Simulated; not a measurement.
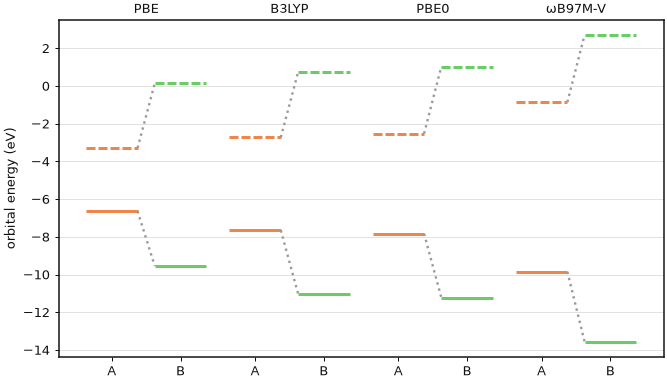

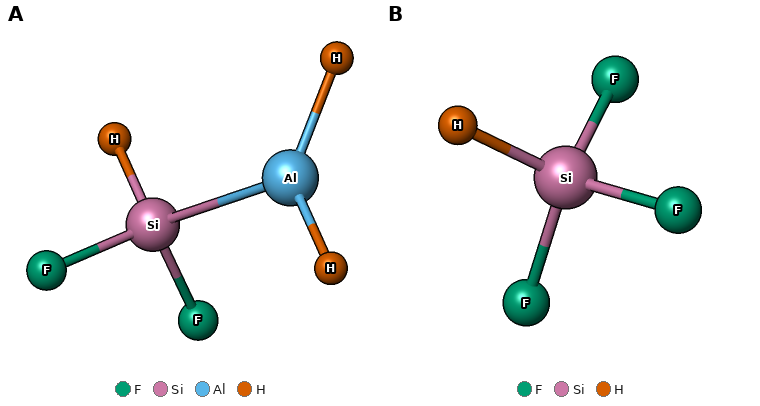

One change: A, AlSiH₃F₂ (SMILES F[SiH](F)[AlH2]), becomes B, SiHF₃ (SMILES F[SiH](F)F). AlH₂ on Si is replaced by F. HOMO (solid) and LUMO (dashed) computed in def2-TZVPP at PBE0-D4/def2-TZVP geometries, both minima by their frequencies, gas phase. Empty levels above zero depend strongly on the basis.

> What does the change do to HOMO and LUMO?

PBE: the HOMO falls by 2.91 eV, the LUMO rises by 3.43 eV, and the separation goes from 3.35 to 9.69 eV. B3LYP: the HOMO falls by 3.35 eV, the LUMO rises by 3.44 eV, and the separation goes from 4.94 to 11.73 eV. PBE0: the HOMO falls by 3.39 eV, the LUMO rises by 3.55 eV, and the separation goes from 5.31 to 12.25 eV. ωB97M-V: the HOMO falls by 3.71 eV, the LUMO rises by 3.56 eV, and the separation goes from 9.00 to 16.26 eV.

> Do the functionals agree on the effect?

They agree on the direction for both levels; the HOMO shift lies between −3.71 and −2.91 eV and the LUMO shift between 3.43 and 3.56 eV, while the separations themselves differ by up to 6.6 eV between functionals.
